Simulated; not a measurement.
# Short-range order in 62In₂O₃–38SiO₂ (mol %) glass

A 62In₂O₃–38SiO₂ (mol %) glass at 5.88 g/cm³. 89 atoms were melted at 5000 K with the pair potential of Pedone and co-workers (2006) and cooled to 300 K at 50 K/ps; then In took the place of Sc. After that cell and atoms were relaxed with r²SCAN, which took the density from 5.42 to 5.88 g/cm³. g(r) compares the number of pairs at each distance with that of a uniform spread of atoms; distances are smeared by 0.09 Å.

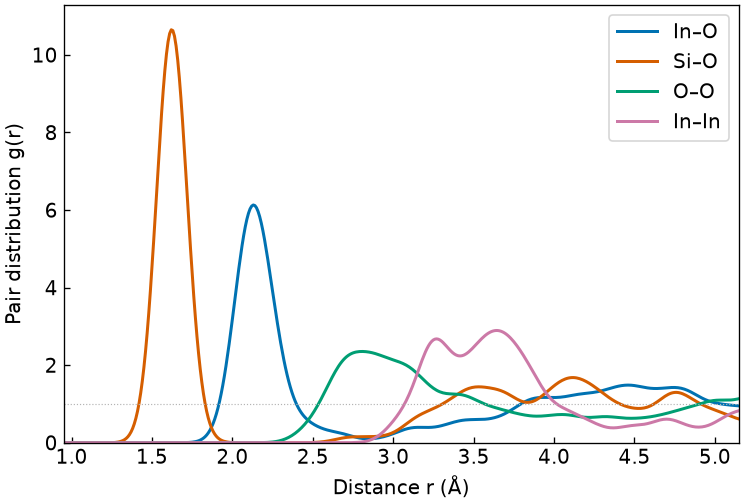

g(r) of In–O peaks at 2.1 Å. Counted to 2.8 Å, an In atom has 5.6 O neighbours on average, and 0.1 Å more makes that 5.7. The Si–O bonds average 1.64 Å, with a spread of 0.03 Å, and no Si–O pair lies between 1.73 and 2.72 Å, so neighbours can be counted without a choice of cutoff: every Si atom has four. Beyond 5.2 Å, half the width of the box, the cell's own copies would show.

Unless a measurement is named, the values are calculated.

Cost of the run (cell relaxation, r2SCAN, In26Si8O55, 89 atoms, k-mesh 1×1×1, cutoff 500 eV): 6.2 min of wall time on 4 threads of Arm Neoverse V1, shared host.
